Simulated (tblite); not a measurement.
Run report: C6H16BNO, geometry relaxation

System: C6H16BNO.
Method: GFN2-xTB geometry optimisation, gas phase (tblite 0.8.0).

It belongs to a series of runs on one base structure; here: constitutional isomer.

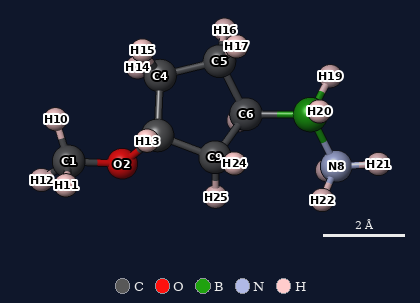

Figure 1. The structure as given in the input (ball-and-stick view, seen on its broad side; atoms are numbered from 1 in the order of the input).

### The input
```
{"job": {"kind": "relax", "xc": "GFN2-xTB", "basis": "xTB"}, "charge": 0, "multiplicity": 1}
C      3.488800     0.860000    -0.172300
O      2.114400     0.819000    -0.550700
C      1.346500     0.311400     0.534200
C      1.267900    -1.212200     0.474000
C     -0.206900    -1.593200     0.505500
C     -0.923800    -0.387100    -0.097600
B     -2.482900    -0.316000     0.320700
N     -3.193000     0.830400    -0.407100
C     -0.099400     0.809300     0.382900
H      3.845000    -0.133100     0.168900
H      3.644100     1.624000     0.618800
H      4.073400     1.158000    -1.055700
H      1.709600     0.652900     1.538000
H      1.735700    -1.603600    -0.456900
H      1.795000    -1.662200     1.351800
H     -0.400400    -2.509500    -0.085300
H     -0.523900    -1.759400     1.554700
H     -0.852100    -0.452900    -1.204700
H     -3.008900    -1.350200     0.048900
H     -2.579800    -0.157900     1.509200
H     -4.221200     0.802900    -0.176900
H     -2.809500     1.748400    -0.105500
H     -3.073500     0.725400    -1.431300
H     -0.476400     1.159800     1.371800
H     -0.179700     1.660000    -0.337000
```

The first line tells a small driver script what to run in tblite; the rest is the geometry in Å.

Machine: 1 CPU thread, shared host.

Launch command:
```bash
OMP_NUM_THREADS=1 python <driver script> task.json out
```

### Output
```
step      E/eV     max force
  0    -794.93695    2.385
  1    -795.16139    0.944
  2    -795.21447    0.401
  3    -795.23899    0.329
  4    -795.25587    0.265
  5    -795.26443    0.215
  6    -795.27106    0.153
  7    -795.27535    0.175
  8    -795.27875    0.155
  9    -795.28185    0.126
 10    -795.28489    0.110
 11    -795.28740    0.101
 12    -795.28929    0.114
 13    -795.29093    0.113
 14    -795.29285    0.112
 15    -795.29523    0.108
 16    -795.29773    0.123
 17    -795.29990    0.091
 18    -795.30175    0.094
 19    -795.30368    0.095
 20    -795.30601    0.121
 21    -795.30856    0.125
 22    -795.31103    0.099
 23    -795.31366    0.109
 24    -795.31658    0.149
 25    -795.31939    0.154
 26    -795.32184    0.128
 27    -795.32410    0.103
 28    -795.32655    0.106
 29    -795.32930    0.126
 30    -795.33194    0.139
 31    -795.33407    0.123
 32    -795.33580    0.089
 33    -795.33726    0.077
 34    -795.33852    0.088
 35    -795.33966    0.067
 36    -795.34059    0.070
 37    -795.34131    0.070
 38    -795.34191    0.063
 39    -795.34257    0.067
 40    -795.34337    0.069
 41    -795.34404    0.061
 42    -795.34456    0.054
 43    -795.34500    0.045
 44    -795.34540    0.043
 45    -795.34578    0.044
 46    -795.34611    0.042
 47    -795.34638    0.033
 48    -795.34658    0.024
 49    -795.34677    0.026
 50    -795.34694    0.029
 51    -795.34711    0.025
 52    -795.34726    0.025
 53    -795.34742    0.026
 54    -795.34760    0.032
 55    -795.34781    0.038
 56    -795.34801    0.030
 57    -795.34818    0.031
 58    -795.34836    0.032
 59    -795.34854    0.033
 60    -795.34875    0.034
 61    -795.34899    0.035
 62    -795.34923    0.042
 63    -795.34945    0.033
 64    -795.34961    0.027
 65    -795.34973    0.024
 66    -795.34982    0.023
 67    -795.34990    0.017
 68    -795.34997    0.018
 69    -795.35002    0.016
 70    -795.35008    0.016
 71    -795.35013    0.016
 72    -795.35018    0.014
 73    -795.35023    0.016
 74    -795.35028    0.014
 75    -795.35031    0.013
 76    -795.35035    0.012
 77    -795.35039    0.011
 78    -795.35041    0.009
```

### Trajectory as extended XYZ (Å, eV, eV/Å), 9 of the 79 frames kept, from step=0 to step=78
```
25
Properties=species:S:1:pos:R:3:forces:R:3 step=0 energy=-794.93695
C     3.4888    0.8600   -0.1723   -0.1120   0.1440  -0.4480
O     2.1144    0.8190   -0.5507    1.0990   0.1470   1.0360
C     1.3465    0.3114    0.5342   -0.5260   0.4220  -0.0720
C     1.2679   -1.2122    0.4740    0.7420  -1.0930   0.5340
C    -0.2069   -1.5932    0.5055   -0.1270  -0.3070  -0.0260
C    -0.9238   -0.3871   -0.0976   -0.2750   0.1480  -0.4600
B    -2.4829   -0.3160    0.3207    0.4410  -1.6230   1.3600
N    -3.1930    0.8304   -0.4071   -1.5360   1.6330  -0.8140
C    -0.0994    0.8093    0.3829   -0.5340   0.5890  -0.0470
H     3.8450   -0.1331    0.1689   -0.1670   0.4510  -0.0610
H     3.6441    1.6240    0.6188   -0.0300  -0.4230  -0.2110
H     4.0734    1.1580   -1.0557   -0.2590  -0.1020   0.2010
H     1.7096    0.6529    1.5380    0.2540  -0.0760  -0.7790
H     1.7357   -1.6036   -0.4569   -0.1670   0.4370   0.5470
H     1.7950   -1.6622    1.3518   -0.1760   0.1800  -0.7010
H    -0.4004   -2.5095   -0.0853    0.0210   0.4010   0.4650
H    -0.5239   -1.7594    1.5547   -0.0040   0.0930  -0.6000
H    -0.8521   -0.4529   -1.2047    0.2680   0.0150   0.3830
H    -3.0089   -1.3502    0.0489   -0.2680  -0.0430  -0.2720
H    -2.5798   -0.1579    1.5092   -0.1100   0.2630  -0.0450
H    -4.2212    0.8029   -0.1769    1.3090   0.1170  -0.3600
H    -2.8095    1.7484   -0.1055   -0.2900  -0.7730  -0.3220
H    -3.0735    0.7254   -1.4313   -0.0870   0.1480   0.7490
H    -0.4764    1.1598    1.3718    0.2250  -0.2220  -0.5930
H    -0.1797    1.6600   -0.3370    0.3050  -0.5240   0.5360
25
Properties=species:S:1:pos:R:3:forces:R:3 step=10 energy=-795.28489
C     3.5008    0.8730   -0.1745    0.0280  -0.0100  -0.0150
O     2.1415    0.8538   -0.5052   -0.0530   0.0250   0.0770
C     1.3373    0.3169    0.5373   -0.0170  -0.0640   0.0440
C     1.2843   -1.2277    0.4897   -0.0350   0.0470   0.0110
C    -0.2011   -1.5987    0.5065    0.0110   0.0600  -0.0170
C    -0.9419   -0.4001   -0.1011   -0.0010  -0.0220   0.0190
B    -2.5038   -0.3920    0.3668    0.0640  -0.0370  -0.0060
N    -3.2268    0.8552   -0.4222    0.0020   0.0150  -0.0200
C    -0.1140    0.8017    0.3790    0.0030  -0.0560  -0.0010
H     3.8527   -0.1096    0.1576    0.0290  -0.0470  -0.0470
H     3.7007    1.5966    0.6288    0.0140   0.0110  -0.0160
H     4.0414    1.1651   -1.0712    0.0440   0.0420  -0.0420
H     1.7565    0.6679    1.4936   -0.0550  -0.0320   0.0140
H     1.7541   -1.5546   -0.4415   -0.0570   0.0190   0.0260
H     1.8222   -1.6793    1.3242    0.0170  -0.0010  -0.0270
H    -0.4047   -2.5144   -0.0503    0.0330   0.0330   0.0740
H    -0.5499   -1.7412    1.5319    0.0880  -0.0060  -0.0380
H    -0.8288   -0.4602   -1.1918   -0.0260  -0.0210   0.0320
H    -3.0893   -1.3740    0.0309   -0.0150   0.0240  -0.0180
H    -2.6247   -0.1464    1.5270   -0.0450  -0.0170   0.0010
H    -4.2152    0.8466   -0.2080   -0.0900   0.0280   0.0020
H    -2.8096    1.7263   -0.1197    0.0730   0.0500   0.0500
H    -3.0808    0.7382   -1.4166    0.0150  -0.0380  -0.1020
H    -0.4805    1.1432    1.3486    0.0010   0.0090  -0.0110
H    -0.1312    1.6378   -0.3215   -0.0270  -0.0120   0.0110
25
Properties=species:S:1:pos:R:3:forces:R:3 step=20 energy=-795.30601
C     3.5154    0.8781   -0.1887   -0.0610  -0.0100  -0.0040
O     2.1388    0.8973   -0.4497   -0.1050   0.0420  -0.0430
C     1.3313    0.3211    0.5704   -0.0120  -0.0320  -0.0060
C     1.2919   -1.2189    0.4852   -0.0270   0.0140  -0.0050
C    -0.1885   -1.6008    0.5385   -0.0020   0.0270  -0.0080
C    -0.9533   -0.4203   -0.0768    0.0320  -0.0060   0.0150
B    -2.5300   -0.4078    0.3613    0.0560   0.0250  -0.0480
N    -3.2200    0.8623   -0.4408    0.0290   0.0310  -0.0210
C    -0.1280    0.7921    0.3900    0.0240  -0.0340   0.0250
H     3.8747   -0.1208    0.0719   -0.0080  -0.1040   0.0250
H     3.7696    1.5662    0.6260    0.0270   0.0200   0.0860
H     4.0170    1.2018   -1.0988   -0.0300   0.0490  -0.0390
H     1.7181    0.6458    1.5494    0.0190   0.0180  -0.0350
H     1.7281   -1.5185   -0.4707   -0.0230   0.0140   0.0220
H     1.8566   -1.6921    1.2907    0.0250   0.0230  -0.0610
H    -0.3793   -2.5321    0.0047   -0.0510   0.0240   0.0730
H    -0.4998   -1.7274    1.5776   -0.0090  -0.0090  -0.0480
H    -0.8466   -0.4907   -1.1679    0.0270  -0.0250   0.0390
H    -3.1248   -1.3698   -0.0108    0.0260  -0.0220   0.0130
H    -2.6906   -0.1681    1.5174   -0.0070  -0.0260  -0.0010
H    -4.2132    0.9130   -0.2449    0.0010  -0.0310   0.0470
H    -2.7600    1.7091   -0.1294    0.0510   0.0440   0.0080
H    -3.0739    0.7399   -1.4359    0.0510  -0.0270  -0.0440
H    -0.5022    1.1459    1.3521   -0.0090   0.0250  -0.0120
H    -0.1422    1.6188   -0.3227   -0.0230  -0.0310   0.0230
25
Properties=species:S:1:pos:R:3:forces:R:3 step=29 energy=-795.32930
C     3.4872    0.8776   -0.2048   -0.0690   0.0090  -0.0190
O     2.1011    0.9744   -0.3860   -0.1040  -0.0110  -0.0700
C     1.3094    0.3344    0.6048   -0.0060  -0.0480  -0.0020
C     1.2944   -1.2041    0.4663   -0.0370  -0.0080  -0.0090
C    -0.1768   -1.6054    0.6037    0.0130   0.0210   0.0150
C    -0.9543   -0.4497   -0.0360    0.0570   0.0040   0.0280
B    -2.5408   -0.4227    0.3400    0.0680  -0.0210  -0.0260
N    -3.1531    0.8799   -0.4730   -0.0090  -0.0260   0.0170
C    -0.1562    0.7836    0.4201    0.0520  -0.0140  -0.0030
H     3.8206   -0.1542   -0.0625   -0.0200  -0.0720  -0.0280
H     3.8244    1.4720    0.6522   -0.0230   0.0260   0.1040
H     3.9324    1.2791   -1.1124    0.0740   0.0110  -0.0300
H     1.6897    0.6290    1.5961   -0.0190  -0.0020   0.0000
H     1.6572   -1.4613   -0.5324   -0.0160   0.0200   0.0320
H     1.9344   -1.6925    1.2049   -0.0510   0.0200  -0.0480
H    -0.4009   -2.5570    0.1197    0.0660   0.0380   0.0260
H    -0.4463   -1.6970    1.6576    0.0060   0.0540  -0.0110
H    -0.8156   -0.5458   -1.1229   -0.0030   0.0260   0.0570
H    -3.1207   -1.3732   -0.0785   -0.0580  -0.0030  -0.0200
H    -2.7632   -0.2106    1.4911    0.0390   0.0130  -0.0040
H    -4.1397    0.9670   -0.2628   -0.0440   0.0130  -0.0120
H    -2.6557    1.7098   -0.1689    0.0340  -0.0300   0.0000
H    -3.0169    0.7397   -1.4680    0.0270  -0.0010   0.0080
H    -0.5405    1.1652    1.3686   -0.0020  -0.0470  -0.0330
H    -0.1812    1.5859   -0.3188    0.0250   0.0280   0.0290
25
Properties=species:S:1:pos:R:3:forces:R:3 step=39 energy=-795.34257
C     3.4526    0.8708   -0.2184   -0.0260   0.0020   0.0010
O     2.0680    1.0021   -0.3820   -0.0330  -0.0090  -0.0580
C     1.2970    0.3412    0.6099    0.0070   0.0250   0.0000
C     1.2940   -1.1920    0.4533   -0.0100   0.0160   0.0090
C    -0.1661   -1.5944    0.6433   -0.0060  -0.0090  -0.0170
C    -0.9504   -0.4617   -0.0232    0.0190   0.0080  -0.0030
B    -2.5406   -0.4375    0.3241    0.0140   0.0000   0.0020
N    -3.1188    0.8794   -0.4865    0.0050  -0.0160   0.0090
C    -0.1700    0.7812    0.4370    0.0280  -0.0070  -0.0090
H     3.7578   -0.1783   -0.1538    0.0280  -0.0310  -0.0140
H     3.7903    1.3912    0.6870    0.0380  -0.0020   0.0360
H     3.9143    1.3260   -1.0936    0.0080   0.0180   0.0210
H     1.6815    0.6281    1.6011    0.0110   0.0100   0.0170
H     1.6106   -1.4284   -0.5654    0.0010  -0.0140   0.0140
H     1.9646   -1.6921    1.1530    0.0000   0.0260   0.0040
H    -0.3829   -2.5649    0.2009   -0.0320  -0.0210   0.0000
H    -0.4149   -1.6408    1.7050    0.0160   0.0210  -0.0130
H    -0.7875   -0.5645   -1.1044   -0.0120   0.0040   0.0010
H    -3.1348   -1.3709   -0.1154    0.0020  -0.0160   0.0140
H    -2.7648   -0.2318    1.4757   -0.0200   0.0000   0.0010
H    -4.1047    1.0035   -0.2871    0.0100   0.0170  -0.0200
H    -2.5853    1.6843   -0.1769   -0.0140   0.0010   0.0020
H    -2.9720    0.7315   -1.4789   -0.0060   0.0130   0.0110
H    -0.5612    1.1502    1.3878    0.0220  -0.0350  -0.0330
H    -0.1874    1.5916   -0.2944   -0.0500   0.0000   0.0250
25
Properties=species:S:1:pos:R:3:forces:R:3 step=49 energy=-795.34677
C     3.4516    0.8644   -0.2203   -0.0070   0.0030  -0.0030
O     2.0688    0.9968   -0.4027   -0.0020   0.0020  -0.0170
C     1.2964    0.3463    0.5942   -0.0040   0.0260   0.0010
C     1.2945   -1.1883    0.4515   -0.0030   0.0160   0.0020
C    -0.1648   -1.5896    0.6462   -0.0180   0.0020  -0.0020
C    -0.9507   -0.4632   -0.0275   -0.0160   0.0080   0.0010
B    -2.5414   -0.4413    0.3230    0.0040  -0.0120   0.0120
N    -3.1154    0.8776   -0.4875    0.0030  -0.0020  -0.0040
C    -0.1737    0.7789    0.4359   -0.0090   0.0030  -0.0020
H     3.7605   -0.1868   -0.1880    0.0110   0.0100  -0.0130
H     3.7744    1.3528    0.7100    0.0080  -0.0180  -0.0050
H     3.9274    1.3526   -1.0698    0.0010   0.0100   0.0150
H     1.6856    0.6421    1.5817    0.0110   0.0020   0.0130
H     1.6123   -1.4340   -0.5640    0.0080  -0.0210   0.0010
H     1.9672   -1.6747    1.1581   -0.0020  -0.0100   0.0010
H    -0.3913   -2.5654    0.2209    0.0070  -0.0170  -0.0050
H    -0.4074   -1.6146    1.7094   -0.0090  -0.0120   0.0090
H    -0.7901   -0.5652   -1.1092    0.0030  -0.0110   0.0090
H    -3.1319   -1.3810   -0.1096   -0.0030   0.0210  -0.0060
H    -2.7674   -0.2346    1.4748   -0.0030   0.0040  -0.0110
H    -4.1024    1.0157   -0.3022    0.0070  -0.0140  -0.0010
H    -2.5784    1.6772   -0.1700   -0.0110   0.0020   0.0060
H    -2.9584    0.7349   -1.4790   -0.0040  -0.0020  -0.0020
H    -0.5572    1.1200    1.3992    0.0110   0.0110  -0.0070
H    -0.2189    1.6036   -0.2772    0.0150  -0.0010   0.0090
25
Properties=species:S:1:pos:R:3:forces:R:3 step=58 energy=-795.34836
C     3.4524    0.8643   -0.2282   -0.0110  -0.0030  -0.0040
O     2.0694    0.9998   -0.4073   -0.0130  -0.0030  -0.0050
C     1.2975    0.3497    0.5910   -0.0100   0.0060   0.0070
C     1.2935   -1.1862    0.4559    0.0030   0.0000   0.0070
C    -0.1648   -1.5899    0.6569   -0.0200   0.0120   0.0000
C    -0.9518   -0.4660   -0.0197   -0.0180   0.0110  -0.0090
B    -2.5452   -0.4412    0.3210    0.0080  -0.0140   0.0090
N    -3.1097    0.8778   -0.4923   -0.0070   0.0030  -0.0010
C    -0.1745    0.7794    0.4384   -0.0150  -0.0040  -0.0020
H     3.7650   -0.1860   -0.2432    0.0120  -0.0050  -0.0070
H     3.7741    1.3103    0.7233   -0.0060  -0.0100   0.0030
H     3.9299    1.3921   -1.0524   -0.0110   0.0080  -0.0010
H     1.6892    0.6493    1.5766    0.0070  -0.0100   0.0120
H     1.6067   -1.4425   -0.5582    0.0170   0.0050  -0.0050
H     1.9675   -1.6692    1.1629    0.0170  -0.0100   0.0140
H    -0.3882   -2.5681    0.2340    0.0020   0.0030  -0.0070
H    -0.4072   -1.6155    1.7201    0.0030   0.0020   0.0150
H    -0.7900   -0.5763   -1.1001    0.0080   0.0160  -0.0040
H    -3.1395   -1.3743   -0.1217    0.0200   0.0020   0.0110
H    -2.7829   -0.2348    1.4707    0.0090  -0.0030  -0.0110
H    -4.0981    1.0074   -0.3111   -0.0080   0.0080  -0.0060
H    -2.5784    1.6783   -0.1680   -0.0120   0.0090  -0.0020
H    -2.9472    0.7376   -1.4832    0.0040   0.0040   0.0020
H    -0.5532    1.1208    1.4035    0.0050  -0.0050   0.0010
H    -0.2253    1.6074   -0.2707    0.0160  -0.0230  -0.0160
25
Properties=species:S:1:pos:R:3:forces:R:3 step=68 energy=-795.34997
C     3.4492    0.8613   -0.2379    0.0050   0.0010   0.0000
O     2.0657    0.9916   -0.4111   -0.0010   0.0050   0.0010
C     1.2994    0.3476    0.5944   -0.0060  -0.0010   0.0010
C     1.2947   -1.1885    0.4675    0.0000  -0.0050   0.0010
C    -0.1660   -1.5896    0.6621   -0.0040   0.0020  -0.0010
C    -0.9501   -0.4638   -0.0162   -0.0090  -0.0090  -0.0070
B    -2.5442   -0.4385    0.3203    0.0070  -0.0100   0.0050
N    -3.1137    0.8799   -0.4947   -0.0010   0.0000  -0.0010
C    -0.1710    0.7796    0.4405   -0.0160  -0.0040  -0.0060
H     3.7768   -0.1833   -0.3026   -0.0090   0.0050  -0.0050
H     3.7631    1.2643    0.7350    0.0130  -0.0020  -0.0060
H     3.9195    1.4348   -1.0355    0.0020  -0.0010   0.0020
H     1.6961    0.6519    1.5769    0.0000  -0.0020   0.0060
H     1.6158   -1.4495   -0.5432    0.0020   0.0010  -0.0010
H     1.9660   -1.6677    1.1803   -0.0020  -0.0070   0.0090
H    -0.3880   -2.5670    0.2363   -0.0040   0.0060   0.0000
H    -0.4114   -1.6170    1.7250   -0.0010   0.0040  -0.0020
H    -0.7852   -0.5729   -1.0962    0.0030   0.0000  -0.0060
H    -3.1338   -1.3738   -0.1237    0.0090   0.0070   0.0080
H    -2.7848   -0.2334    1.4691    0.0060   0.0020  -0.0050
H    -4.1059    0.9990   -0.3264   -0.0060  -0.0050   0.0000
H    -2.5984    1.6881   -0.1640    0.0030  -0.0020   0.0030
H    -2.9382    0.7438   -1.4840    0.0070   0.0010  -0.0020
H    -0.5496    1.1271    1.4031   -0.0020   0.0040   0.0010
H    -0.2171    1.6000   -0.2768    0.0050   0.0120   0.0030
25
Properties=species:S:1:pos:R:3:forces:R:3 step=78 energy=-795.35041
C     3.4492    0.8608   -0.2421    0.0010  -0.0010   0.0000
O     2.0648    0.9961   -0.4048   -0.0020   0.0000   0.0000
C     1.2989    0.3477    0.5983   -0.0030   0.0000   0.0020
C     1.2939   -1.1888    0.4718    0.0030   0.0000  -0.0010
C    -0.1681   -1.5877    0.6619    0.0060   0.0000  -0.0010
C    -0.9493   -0.4622   -0.0197   -0.0010  -0.0080   0.0010
B    -2.5419   -0.4388    0.3197    0.0000   0.0000   0.0010
N    -3.1142    0.8779   -0.4957    0.0010  -0.0020   0.0000
C    -0.1711    0.7807    0.4396   -0.0070  -0.0030   0.0000
H     3.7736   -0.1830   -0.3284    0.0010   0.0020  -0.0010
H     3.7719    1.2461    0.7350    0.0010  -0.0050   0.0000
H     3.9149    1.4485   -1.0321    0.0010  -0.0070  -0.0010
H     1.6933    0.6502    1.5824    0.0000   0.0040   0.0040
H     1.6200   -1.4518   -0.5367   -0.0030   0.0010  -0.0040
H     1.9602   -1.6693    1.1889    0.0030   0.0050   0.0020
H    -0.3916   -2.5655    0.2378    0.0030   0.0060  -0.0010
H    -0.4154   -1.6122    1.7246   -0.0050   0.0010  -0.0070
H    -0.7828   -0.5723   -1.0996    0.0010   0.0030   0.0010
H    -3.1304   -1.3764   -0.1194    0.0010   0.0040   0.0010
H    -2.7783   -0.2308    1.4686   -0.0010   0.0000   0.0020
H    -4.1082    0.9918   -0.3343   -0.0010  -0.0030  -0.0020
H    -2.6043    1.6868   -0.1583   -0.0010   0.0010   0.0010
H    -2.9296    0.7459   -1.4839    0.0010  -0.0010  -0.0020
H    -0.5535    1.1278    1.4008    0.0020   0.0030   0.0050
H    -0.2129    1.6028   -0.2763   -0.0010   0.0010   0.0000
```

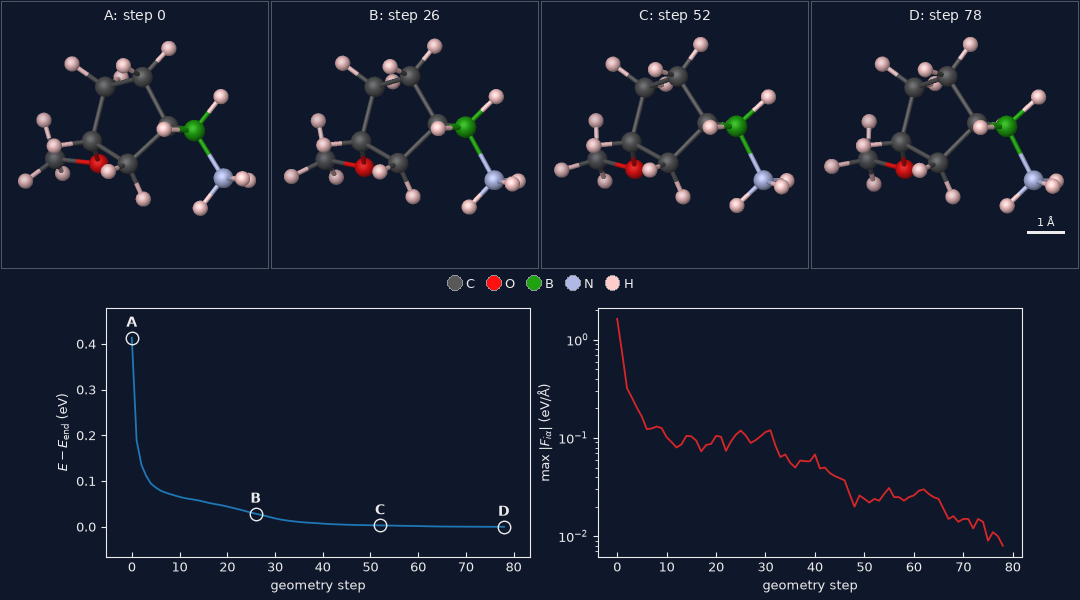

Figure 2. Frames of the relaxation (ball-and-stick view, seen at a tilt) above the curves, on which the letters mark them (steps are counted from 0).

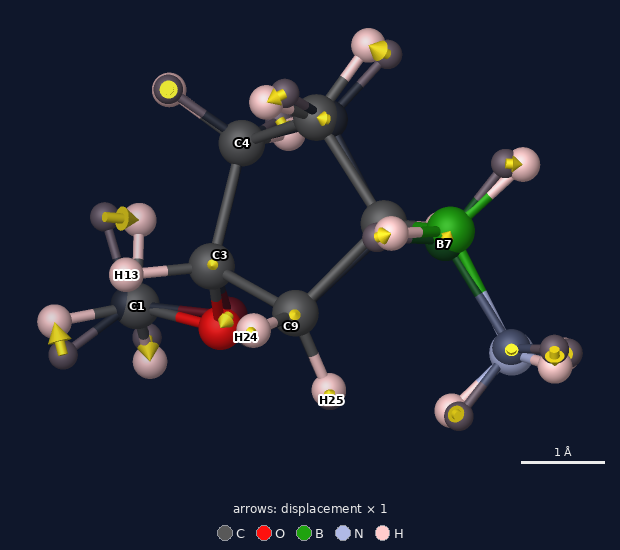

Figure 3. Start (faint) and end (solid) with the displacements as yellow arrows, at true length (ball-and-stick view, seen at a tilt). The two geometries are laid on each other by the best rigid fit. The energy falls by 0.413 eV in 78 geometry steps. Largest force component: 1.6 eV/Å at the start, 0.008 eV/Å at the end. The atom that moves furthest after the best rigid fit is H10 (0.50 Å). By element the largest moves are H 0.50 Å, O 0.23 Å, C 0.16 Å, B 0.14 Å, N 0.13 Å. Among the contacts that change: B7–N8 1.532 → 1.651 Å, N8–H21 1.054 → 1.013 Å, C4–H15 1.118 → 1.090 Å, C1–O2 1.426 → 1.400 Å. Among the angles that change: C6–B7–N8 110.9° → 104.3°, H19–B7–H20 107.7° → 113.3°, O2–C3–H13 113.5° → 108.2°. (Atoms are counted from 1 in the order of the input.)

### Key numbers

- outcome: converged
- total energy: −795.3504 eV
- wall time: 0.57 s
- peak memory: 0.18 GiB

Hardware used: one thread of Arm Neoverse V2. The machine was shared with other jobs.
